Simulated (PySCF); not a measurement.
## Run report: ThN8O2, single-point calculation

- system: ThN8O2 (Th(O)2(N2)4)
- method: RKS CAM-B3LYP, Th Stuttgart RSC 1997 with ECP60, O def2-SVP, N def2-SVP; non-relativistic Hamiltonian with a scalar-relativistic core potential; density fitting (PySCF 2.14.0)

It belongs to a series of runs on one base structure; here: singlet excitations, Tamm-Dancoff CAM-B3LYP.

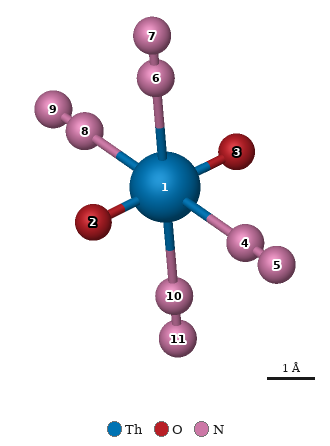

**Figure 1.** The structure as given in the input (ball-and-stick view, seen at a tilt; atoms are numbered from 1 in the order of the input). Sticks mark near contacts.

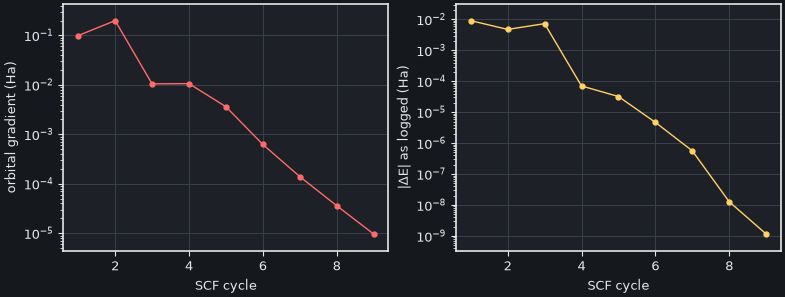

**Figure 2.** Convergence of the self-consistent field: orbital gradient and size of the energy change against the SCF cycle. The residual comes down, with one marked jump up, by a factor of about 2, at step 2.

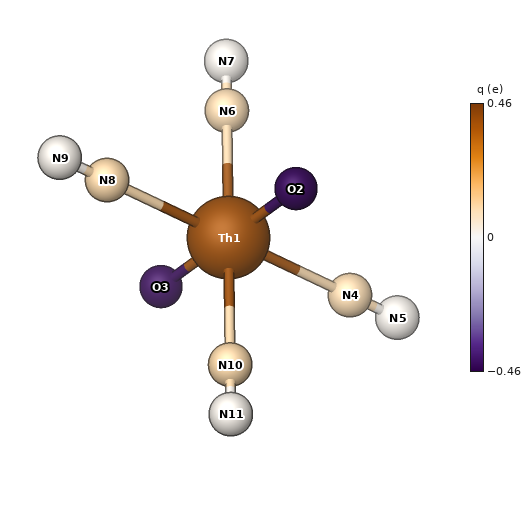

**Figure 3.** Mulliken charges, as the colour of each atom (ball-and-stick view, seen at a tilt; atoms are numbered from 1 in the order of the input). By element: Th +0.41, O −0.44 and N +0.02 to +0.10 e.

These pictures come from the run below.

### Input
```python
mol = gto.M(atom='''
Th    -0.00000     0.00000     0.00000
O      0.00000    -0.00000     1.91929
O     -0.00000     0.00000    -1.91929
N      2.83136    -0.00000    -0.00000
N      3.93576    -0.00000    -0.00000
N      0.00000     2.83136     0.00000
N      0.00000     3.93576     0.00000
N     -2.83136     0.00000     0.00000
N     -3.93576     0.00000     0.00000
N     -0.00000    -2.83136    -0.00000
N     -0.00000    -3.93576    -0.00000''',
    basis={'Th': 'Stuttgart RSC 1997', 'O': 'def2-SVP', 'N': 'def2-SVP'},
    ecp={'Th': 'Stuttgart RSC 1997'},
    charge=0, spin=0)
mf = dft.RKS(mol, xc='CAMB3LYP')
mf.grids.atom_grid = (50, 194)  # f atoms: at least (60, 302), unpruned
mf = mf.density_fit()  # Th AutoAux, O def2-universal-JKFIT, N def2-universal-JKFIT
mf.conv_tol = 1e-08; mf.max_cycle = 55
mf.kernel(dm0)
```

The script is an equivalent of the set-up of the self-consistent field. The run itself was carried out by a driver, which started from the orbitals of the step before it where there was one and computed the further properties.

Run as:
```bash
OMP_NUM_THREADS=4 python <driver script>
```

### Log
```
init E= -995.609878711218
  HOMO = -0.248615406851108  LUMO = -0.04907618206461  gap/eV = 5.42974
cycle= 1 E= -995.619004680787  delta_E= -0.00913  |g|= 0.0993  |ddm|= 1.67
  HOMO = -0.235068634539743  LUMO = -0.0545021790863949  gap/eV = 4.91346
cycle= 2 E= -995.614256790164  delta_E= 0.00475  |g|= 0.199  |ddm|= 0.208
  HOMO = -0.243259607111298  LUMO = -0.052331652013816  gap/eV = 5.19541
cycle= 3 E= -995.62155510681  delta_E= -0.0073  |g|= 0.0105  |ddm|= 0.165
  HOMO = -0.244920173820901  LUMO = -0.0527343310608721  gap/eV = 5.22964
cycle= 4 E= -995.621625761076  delta_E= -7.07e-05  |g|= 0.0106  |ddm|= 0.0494
  HOMO = -0.244276383417862  LUMO = -0.0526873042146221  gap/eV = 5.21340
cycle= 5 E= -995.621657932988  delta_E= -3.22e-05  |g|= 0.00362  |ddm|= 0.0168
  HOMO = -0.244004094675464  LUMO = -0.0527580926402607  gap/eV = 5.20407
cycle= 6 E= -995.621662650412  delta_E= -4.72e-06  |g|= 0.000624  |ddm|= 0.0114
  HOMO = -0.24400431971695  LUMO = -0.0527812319865042  gap/eV = 5.20345
cycle= 7 E= -995.621663216141  delta_E= -5.66e-07  |g|= 0.00014  |ddm|= 0.00441
  HOMO = -0.243980419962803  LUMO = -0.052763437416143  gap/eV = 5.20328
cycle= 8 E= -995.621663228977  delta_E= -1.28e-08  |g|= 3.61e-05  |ddm|= 0.000505
  HOMO = -0.243979202475554  LUMO = -0.0527660934056726  gap/eV = 5.20317
cycle= 9 E= -995.621663230137  delta_E= -1.16e-09  |g|= 9.66e-06  |ddm|= 0.000127
  HOMO = -0.243981454608598  LUMO = -0.052765966622907  gap/eV = 5.20324
Extra cycle  E= -995.621663230194  delta_E= -5.64e-11  |g|= 6.33e-06  |ddm|= 3.3e-05
converged SCF energy = -995.621663230194
```

### Summary

```csv
quantity,value
outcome,converged
total energy,−995.621663 hartree
HOMO,−6.64 eV
LUMO,−1.44 eV
dipole moment,0.00 D
hardware,"4 threads of Arm Neoverse V2, 24 GiB of memory available, shared host"
wall time,6.4 min (CPU time 26 min)
peak memory,5.2 GiB
```
